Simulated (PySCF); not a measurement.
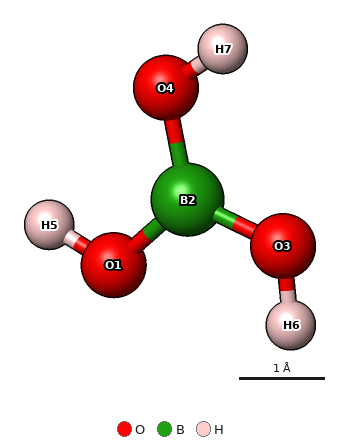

The structure (ball-and-stick view, seen at a tilt; atoms are numbered from 1 in the order of the input).

**Two runs on BH3O3**

System: BH3O3.
Method of run A: GIAO PBE0/pcSseg-1 NMR shielding, non-relativistic, gas phase (PySCF 2.14.0).

The geometry comes from this level: GFN2-xTB. Text and figures count atoms from 1; the logs count them from 0 in places.

Input, run A:
```
{"job": {"kind": "nmr", "xc": "PBE0", "basis": "pcSseg-1", "pop": false}, "charge": 0, "multiplicity": 1}
O     -0.283896     1.293973     0.125879
B      0.001827     0.002964    -0.190842
O     -1.006173    -0.882458    -0.411053
O      1.295897    -0.402867    -0.287441
H      0.490364     1.838086     0.261382
H     -1.879181    -0.503670    -0.320340
H      1.394496    -1.326410    -0.513904
```

The first line tells a small driver script what to run in PySCF; the rest is the geometry in Å.

Command:
```bash
OMP_NUM_THREADS=1 python <driver script> task.json out
```

Hardware: 1 CPU thread, shared host.

Output (run A):
```
coarse grid: 6208 points
cycle   1  E = -251.9800726091  dE =  6.213e-01  |g| = 9.892e-01  |ddm| = 2.185e+00
cycle   2  E = -251.8753541820  dE =  1.047e-01  |g| = 1.274e+00  |ddm| = 1.102e+00
cycle   3  E = -252.1482989915  dE = -2.729e-01  |g| = 3.868e-02  |ddm| = 6.245e-01
cycle   4  E = -252.1485699158  dE = -2.709e-04  |g| = 1.142e-02  |ddm| = 3.109e-02
cycle   5  E = -252.1485967467  dE = -2.683e-05  |g| = 2.194e-03  |ddm| = 9.605e-03
cycle   6  E = -252.1485976620  dE = -9.154e-07  |g| = 2.241e-04  |ddm| = 1.524e-03
final grid: 60952 points
cycle   7  E = -252.1993509784  dE = -2.838e-05  |g| = 6.407e-03  |ddm| = 1.213e-02
cycle   8  E = -252.1993467613  dE =  4.217e-06  |g| = 8.208e-03  |ddm| = 6.372e-03
cycle   9  E = -252.1993576328  dE = -1.087e-05  |g| = 2.205e-04  |ddm| = 3.606e-03
cycle  10  E = -252.1993576417  dE = -8.875e-09  |g| = 1.030e-04  |ddm| = 2.473e-04
cycle  11  E = -252.1993576438  dE = -2.120e-09  |g| = 2.032e-05  |ddm| = 7.384e-05
cycle  12  E = -252.1993576439  dE = -4.582e-11  |g| = 1.226e-05  |ddm| = 1.557e-05
converged SCF energy = -252.1993576439

GIAO shielding tensors (ppm)
atom      isotropic    diamagn.    paramagn.     s11        s22        s33       span
  0 O      260.134     388.379    -128.246    194.384    280.694    305.324    110.940
  1 B       82.176     195.513    -113.337     79.177     79.200     88.151      8.974
  2 O      260.156     388.251    -128.095    194.412    280.714    305.342    110.930
  3 O      260.097     388.262    -128.165    194.355    280.619    305.316    110.961
  4 H       28.536      31.484      -2.948     21.792     24.400     39.417     17.625
  5 H       28.538      31.471      -2.933     21.793     24.396     39.424     17.631
  6 H       28.536      31.386      -2.850     21.793     24.400     39.416     17.623
```

For run B the input was changed thus:
```diff
-O     -0.283896     1.293973     0.125879
-B      0.001827     0.002964    -0.190842
-O     -1.006173    -0.882458    -0.411053
-O      1.295897    -0.402867    -0.287441
-H      0.490364     1.838086     0.261382
-H     -1.879181    -0.503670    -0.320340
-H      1.394496    -1.326410    -0.513904
+O      0.121982     1.312590     0.111958
+B      0.393135     0.011206     0.296527
+O      0.906293    -0.497977     1.474898
+O      0.233021    -0.809900    -0.723868
+H     -0.107307     1.536348    -0.803917
+H      1.026542    -0.043772     2.301867
+H      0.529386    -1.725844    -0.634523
```

Predict how the results change.

With the same method and basis, run B lies 4.7 kcal/mol higher. The HOMO goes from −9.24 to −9.06 eV. The dipole moment goes from 0.00 to 0.42 D. Of all shieldings, the largest change is that of O3, by +16.0 ppm. The number of SCF iterations is the same.

Output (run B):
```
coarse grid: 6208 points
cycle   1  E = -251.9684456037  dE =  6.510e-01  |g| = 9.997e-01  |ddm| = 2.182e+00
cycle   2  E = -251.8642843659  dE =  1.042e-01  |g| = 1.281e+00  |ddm| = 1.130e+00
cycle   3  E = -252.1406198932  dE = -2.763e-01  |g| = 3.919e-02  |ddm| = 6.413e-01
cycle   4  E = -252.1408618392  dE = -2.419e-04  |g| = 1.683e-02  |ddm| = 3.093e-02
cycle   5  E = -252.1409066527  dE = -4.481e-05  |g| = 6.916e-03  |ddm| = 1.192e-02
cycle   6  E = -252.1409141143  dE = -7.462e-06  |g| = 1.594e-03  |ddm| = 3.759e-03
final grid: 60952 points
cycle   7  E = -252.1917912342  dE = -3.008e-05  |g| = 6.951e-03  |ddm| = 1.254e-02
cycle   8  E = -252.1917860469  dE =  5.187e-06  |g| = 8.971e-03  |ddm| = 6.943e-03
cycle   9  E = -252.1917989181  dE = -1.287e-05  |g| = 3.054e-04  |ddm| = 3.988e-03
cycle  10  E = -252.1917989248  dE = -6.683e-09  |g| = 2.393e-04  |ddm| = 2.572e-04
cycle  11  E = -252.1917989343  dE = -9.478e-09  |g| = 2.881e-05  |ddm| = 1.208e-04
cycle  12  E = -252.1917989344  dE = -1.506e-10  |g| = 8.044e-06  |ddm| = 2.367e-05
converged SCF energy = -252.1917989344

GIAO shielding tensors (ppm)
atom      isotropic    diamagn.    paramagn.     s11        s22        s33       span
  0 O      255.216     387.920    -132.704    192.204    273.695    299.748    107.544
  1 B       85.058     195.299    -110.240     78.176     88.097     88.901     10.725
  2 O      276.159     387.341    -111.182    219.317    293.249    315.912     96.595
  3 O      255.720     388.967    -133.246    196.551    268.864    301.747    105.196
  4 H       28.046      30.986      -2.941     21.568     24.266     38.303     16.736
  5 H       28.589      31.232      -2.643     21.857     22.718     41.191     19.334
  6 H       28.036      30.574      -2.537     21.518     23.570     39.021     17.503
```

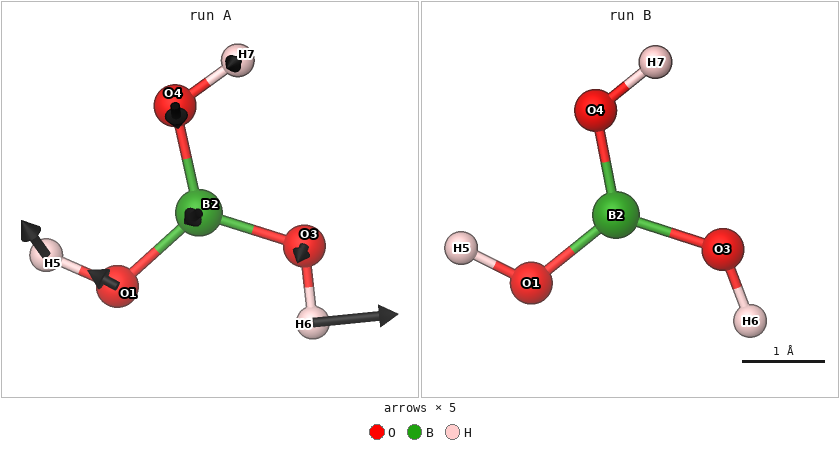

The two input geometries at one scale (ball-and-stick view, seen on its broad side). The black arrows on the first give the shifts of the atoms after the best rigid fit, magnified 5 times. The atom that moves furthest after the best rigid fit is H6 (0.21 Å). Largest moves by element: H 0.21 Å, O 0.09 Å, B 0.07 Å. Among the contacts that change: B2–O4 1.360 → 1.319 Å, B2–O3 1.360 → 1.382 Å, O1–B2 1.360 → 1.342 Å, O1–H5 0.956 → 0.970 Å.

The two runs side by side:

```tsv
quantity	run A	run B
outcome	converged	converged
total energy (hartree)	−252.199358	−252.191799
HOMO (eV)	−9.24	−9.06
LUMO (eV)	1.20	1.25
dipole moment (D)	0.00	0.42
shielding of O1 (ppm)	260.1	255.2
shielding of B2 (ppm)	82.2	85.1
shielding of O3 (ppm)	260.2	276.2
shielding of O4 (ppm)	260.1	255.7
shielding of H5 (ppm)	28.5	28.0
shielding of H6 (ppm)	28.5	28.6
shielding of H7 (ppm)	28.5	28.0
SCF iterations	12	12
basis functions	83	83
wall time (shared host)	3.9 s	3.4 s
```

Hardware used for the timed runs behind this: one thread of Intel Xeon at 2.8 GHz. The machines were shared with other jobs.
